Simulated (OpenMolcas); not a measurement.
Single-point calculation, with input and output: BF₂

The run: single-point calculation of BF₂, multiplicity 2, SMILES F[B]F. Method and program: HF/STO-3G, UHF (OpenMolcas 26.06).

The geometry comes from this level: PBE0-D4/def2-TZVP.

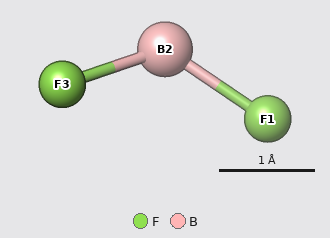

Fig. 1: The structure (ball-and-stick view, seen at a tilt; atoms are numbered from 1 in the order of the input). Bond lengths as drawn: B–F 1.31 Å.

Input file
```
>>> EXPORT MOLCAS_PRINT=2

&GATEWAY
 BasLib=$CurrDir
 Coord
 3
 bohr
 F      0.96961847    -1.97344099     0.30235618
 B      0.52723359     0.45447913     0.34260735
 F     -1.51726111     1.39631863    -0.67009688
 Basis=STO-3G
 Group=NoSym

&SEWARD

&SCF
 UHF
 Spin=2
 Scramble=0.25
 PrOrbitals=1 1
```

Machine: 1 thread of Arm Neoverse V2, 24 GiB of memory available, shared host.

Command:
```bash
export MOLCAS_MEM=1860
pymolcas step1.inp > step1.log
```

Output
```
--- Start Module: gateway ---

                                              &GATEWAY

                       available to each process: 1.9 GB of memory, 1 thread

 Basis Set     1 Label: F.STO-3G
 Basis set is read from library:.
 basistype.tbl is not found

 Basis Set     2 Label: B.STO-3G
 Basis set is read from library:.
 basistype.tbl is not found

 Basis Set     3 Label: F.STO-3G
 Basis set is read from library:.
 basistype.tbl is not found

++    Symmetry information:
      ---------------------

                    Character Table for C1

                             E
                    a        1  x, y, xy, Rz, z, xz, Ry, yz, Rx, I
--

++    Basis set information:
      ----------------------

      Basis set label: F.STO-3G.........

      Electronic valence basis set:
      ------------------
      Associated Effective Charge   9.000000 au
      Associated Actual Charge      9.000000 au
      Nuclear Model: Point charge

      Shell  nPrim  nBasis  Cartesian Spherical Contaminant
         s       6       2        X
         p       3       1        X

      Basis set label: B.STO-3G.........

      Electronic valence basis set:
      ------------------
      Associated Effective Charge   5.000000 au
      Associated Actual Charge      5.000000 au
      Nuclear Model: Point charge

      Shell  nPrim  nBasis  Cartesian Spherical Contaminant
         s       6       2        X
         p       3       1        X

      Basis set label: F.STO-3G.........

      Electronic valence basis set:
      ------------------
      Associated Effective Charge   9.000000 au
      Associated Actual Charge      9.000000 au
      Nuclear Model: Point charge

      Shell  nPrim  nBasis  Cartesian Spherical Contaminant
         s       6       2        X
         p       3       1        X
--

++    Molecular structure info:
      -------------------------

                    ************************************************
                    **** Cartesian Coordinates / bohr, angstrom ****
                    ************************************************

     Center  Label                x              y              z                     x              y              z
        1      F1               0.969618      -1.973441       0.302356              0.513100      -1.044300       0.160000
        2      B2               0.527234       0.454479       0.342607              0.279000       0.240500       0.181300
        3      F3              -1.517261       1.396319      -0.670097             -0.802900       0.738900      -0.354600

                    ***************************************
                    *    InterNuclear Distances / bohr    *
                    ***************************************

               1 F1            2 B2            3 F3
    1 F1       0.000000
    2 B2       2.468222        0.000000
    3 F3       4.299478        2.468317        0.000000

                    *******************************************
                    *    InterNuclear Distances / angstrom    *
                    *******************************************

               1 F1            2 B2            3 F3
    1 F1       0.000000
    2 B2       1.306127        0.000000
    3 F3       2.275186        1.306177        0.000000

                    **************************************
                    *    Valence Bond Angles / degree    *
                    **************************************
                          Atom centers                 Phi
                      1 F1       2 B2       3 F3       121.14
--

            Nuclear Potential Energy             55.30228435 au

--- Stop Module: gateway /rc=_RC_ALL_IS_WELL_ ---

--- Start Module: seward ---

                                              &SEWARD

                       available to each process: 1.9 GB of memory, 1 thread

               SEWARD will generate:
                  Multipole Moment integrals up to order  2
                  Kinetic Energy integrals
                  Nuclear Attraction integrals (point charge)
                  One-Electron Hamiltonian integrals
                  Velocity integrals
                  Orbital angular momentum around ( -0.0939  -0.1216  -0.0656 )
                  Velocity quadrupole around ( -0.0939  -0.1216  -0.0656 )
                  Two-Electron Repulsion integrals

                   Integrals are discarded if absolute value <: 1.00E-14
                   Integral cutoff threshold is set to       <: 1.00E-16

            Nuclear Potential Energy             55.30228435 au

      Basis set specifications :
      Symmetry species         a
      Basis functions           15

--- Stop Module: seward /rc=_RC_ALL_IS_WELL_ ---

--- Start Module: scf ---

                                                &SCF

                       available to each process: 1.9 GB of memory, 1 thread

++    Input section:
      --------------

      Header of the integral files:

      Cartesian coordinates in angstrom:
      -----------------------------------------------------
      No.  Label        X            Y            Z
      -----------------------------------------------------
       1   F1         0.51310000  -1.04430000   0.16000000
       2   B2         0.27900000   0.24050000   0.18130000
       3   F3        -0.80290000   0.73890000  -0.35460000
      -----------------------------------------------------
      Nuclear repulsion energy =   55.30228435
--

++    Orbital specifications:
      -----------------------

      Symmetry species               1
                                     a
      Frozen orbitals                0
      Occupied orbitals alpha       12
      Occupied orbitals beta        11
      Secondary orbitals alpha       3
      Secondary orbitals beta        4
      Deleted orbitals               0
      Total number of orbitals      15
      Number of basis functions     15
--

      Molecular charge                           0.000

++    Optimization specifications:
      ----------------------------

      SCF Algorithm: Conventional USCF
      D(i)-D(i-1) density differences are used
      Number of density matrices in core                 5
      Maximum number of NDDO SCF iterations            400
      Maximum number of HF SCF iterations              400
      Threshold for SCF energy change             1.00E-09
      Threshold for density matrix                1.00E-04
      Threshold for Fock matrix                   1.50E-04
      Threshold for linear dependence             1.00E-09
      Threshold at which DIIS is turned on        1.50E-01
      Maximum depth in the DIIS procedure                5
      Maximum depth in the BFGS Hessian update          30
      Threshold at which QNR/C2DIIS is turned on  7.50E-02
      Threshold for Norm(delta) (QNR/C2DIIS)      1.00E-03
      All orbitals punched on: UHFORB
--

      Input vectors read from INPORB
      Orbital file label: *Guess orbitals
      Start orbitals are scrambled in order to introduce symmetry breaking

++ Convergence information
                               UHF SCF        iterations: Energy and convergence statistics

Iter     Tot. SCF        One-elec.       Two-elec.     Energy      Max Dij or  Max Fij      DNorm      TNorm      AccCon     Time
         Energy          Energy          Energy        Change      Delta Norm                                                in Sec.
   1  -220.201410333  -421.939897730   146.436203043   0.00E+00    4.67E-01*   2.05E-01*    7.19E+00   4.95E+01   None         0.
   2  -219.797987543  -418.002602545   142.902330648   4.03E-01*   4.85E-01*   3.32E-01*    3.61E+00   4.90E+01   EDIIS        0.
   3  -220.459337252  -419.352035204   143.590413597  -6.61E-01*   1.22E-01*   4.23E-02*    1.82E+00   4.91E+01   EDIIS        0.
   4  -220.474278422  -420.006230808   144.229668032  -1.49E-02*   5.68E-02*   1.57E-02*    3.88E-01   4.92E+01   c2DIIS       0.
   5  -220.476755798  -419.883833892   144.104793739  -2.48E-03*   5.49E-02*   1.24E-02*    1.69E-01   4.92E+01   QNRc2DIIS    0.
   6  -220.477620882  -419.911011782   144.131106545  -8.65E-04*   1.14E-01*   9.35E-03*    9.60E-02   4.92E+01   QNRc2DIIS    0.
   7  -220.478351820  -419.910523386   144.129887212  -7.31E-04*   1.51E-02*   2.69E-03*    1.98E-01   4.92E+01   QNRc2DIIS    0.
   8  -220.478401009  -419.915422894   144.134737530  -4.92E-05*   2.34E-02*   2.13E-03*    2.61E-02   4.92E+01   QNRc2DIIS    0.
   9  -220.478438500  -419.912903881   144.132181027  -3.75E-05*   1.41E-03*   2.87E-04*    4.06E-02   4.92E+01   QNRc2DIIS    0.
  10  -220.478439052  -419.912657437   144.131934031  -5.52E-07*   1.47E-03*   1.75E-04*    2.58E-03   4.92E+01   QNRc2DIIS    0.
  11  -220.478439363  -419.912454042   144.131730325  -3.11E-07*   1.77E-04    2.80E-05     2.94E-03   4.92E+01   QNRc2DIIS    0.
  12  -220.478439369  -419.912382929   144.131659205  -6.40E-09*   8.14E-05    1.29E-05     2.92E-04   4.92E+01   QNRc2DIIS    0.
  13  -220.478439370  -419.912393143   144.131669419  -8.83E-10    1.96E-05    3.04E-06     1.29E-04   4.92E+01   QNRc2DIIS    0.

       Convergence after  13 Iterations
--

 *****************************************************************************************************************************
 *                                             SCF/KS-DFT Program, Final results                                             *
 *                                                       Final Results                                                       *
 *****************************************************************************************************************************

::    Total SCF energy                               -220.4784393701
      One-electron energy                            -419.9123931433
      Two-electron energy                             144.1316694190
      Nuclear repulsion energy                         55.3022843542
      Kinetic energy (interpolated)                   218.5287125228
      Virial theorem                                    1.0089220626
      Total spin, S(S+1)                                0.7535760875
      Total spin, S                                     0.5017864480
      Max non-diagonal density matrix element           0.0000099004
      Max non-diagonal Fock matrix element              0.0000023880

      All orbitals with orbital energies smaller than  E(LUMO)+0.5 are printed

++    Molecular orbitals:
      -------------------

      Title: UHF orbitals (alpha)

      Molecular orbitals for symmetry species 1: a

          Orbital            1         2         3         4         5         6         7         8         9        10
          Energy          -25.9598  -25.9597   -7.4568   -1.5383   -1.5051   -0.6676   -0.6020   -0.5940   -0.5619   -0.4803
          Occ. No.          1.0000    1.0000    1.0000    1.0000    1.0000    1.0000    1.0000    1.0000    1.0000    1.0000

          Orbital           11        12        13        14        15
          Energy           -0.4640   -0.2766    0.3108    0.7213    0.7800
          Occ. No.          1.0000    1.0000    0.0000    0.0000    0.0000

--

      All orbitals with orbital energies smaller than  E(LUMO)+0.5 are printed

++    Molecular orbitals:
      -------------------

      Title: UHF orbitals (beta)

      Molecular orbitals for symmetry species 1: a

          Orbital            1         2         3         4         5         6         7         8         9        10
          Energy          -25.9570  -25.9569   -7.4241   -1.5243   -1.4919   -0.6476   -0.5634   -0.5568   -0.5173   -0.4736
          Occ. No.          1.0000    1.0000    1.0000    1.0000    1.0000    1.0000    1.0000    1.0000    1.0000    1.0000

          Orbital           11        12        13        14
          Energy           -0.4698    0.2974    0.3708    0.7387
          Occ. No.          1.0000    0.0000    0.0000    0.0000

--

++    Molecular charges:
      ------------------

      Mulliken charges per centre and basis function type
      ---------------------------------------------------

                            F1                      B2                      F3
                     alpha        beta       alpha        beta       alpha        beta
      1s           1.9658      1.9635      1.6774      1.2919      1.9658      1.9635
      2px          0.9458      0.9338      0.3984      0.1836      0.8381      0.7967
      2pz          0.9160      0.9203      0.2852      0.1663      0.8883      0.8851
      2py          0.7998      0.7568      0.3842      0.2092      0.9352      0.9291
      Total        4.6274      4.5745      2.7451      1.8510      4.6274      4.5745
      Total              9.2019                  4.5962                  9.2019

      Charge           -0.2019                  0.4038                 -0.2019

      Total electronic charge=   23.000000

      Total            charge=   -0.000000
--

++    Molecular orbitals:
      -------------------

      Title: Natural orbitals

      Molecular orbitals for symmetry species 1: a

          Orbital            1         2         3         4         5         6         7         8         9        10
          Energy          -25.9584  -25.9582   -7.4402   -1.5272   -1.4881   -0.6539   -0.5671   -0.4688   -0.5544   -0.5010
          Occ. No.          2.0000    2.0000    2.0000    2.0000    2.0000    2.0000    2.0000    2.0000    1.9997    1.9997

          Orbital           11        12        13        14        15
          Energy           -0.5588    0.0019    0.3403    0.8209    0.7292
          Occ. No.          1.9989    1.0000    0.0011    0.0003    0.0003

--

++    Molecular properties:
      ---------------------

      Charge (e):
                      =   -0.0000
      Dipole Moment (debye):
      Origin of the operator (angstrom)=   -0.0497   -0.0644   -0.0347
                   X=  3.0397E-01               Y=  2.8175E-01               Z=  1.9976E-01           Total=  4.6009E-01
      Quadrupole Moment (debye*angstrom):
      Origin of the operator (angstrom)=   -0.0497   -0.0644   -0.0347
                  XX= -1.3314E+01              XY=  1.0966E+00              XZ= -8.8940E-01              YY= -1.4258E+01
                  YZ=  2.7585E-01              ZZ= -1.1917E+01
      In traceless form (debye*angstrom)
                  XX= -2.2588E-01              XY=  1.6450E+00              XZ= -1.3341E+00              YY= -1.6432E+00
                  YZ=  4.1378E-01              ZZ=  1.8691E+00
--

--- Stop Module: scf /rc=_RC_ALL_IS_WELL_ ---

.##################.
.# Happy landing! #.
.##################.

    Timing: Wall=1.29 User=1.00 System=0.29
```

Key numbers

- outcome: converged
- total energy: −220.478439 hartree
- basis functions: 15
- ⟨S²⟩: 0.754
- dipole moment: 0.46 debye
- wall time: 1.5 s
- peak memory: 0.37 GiB
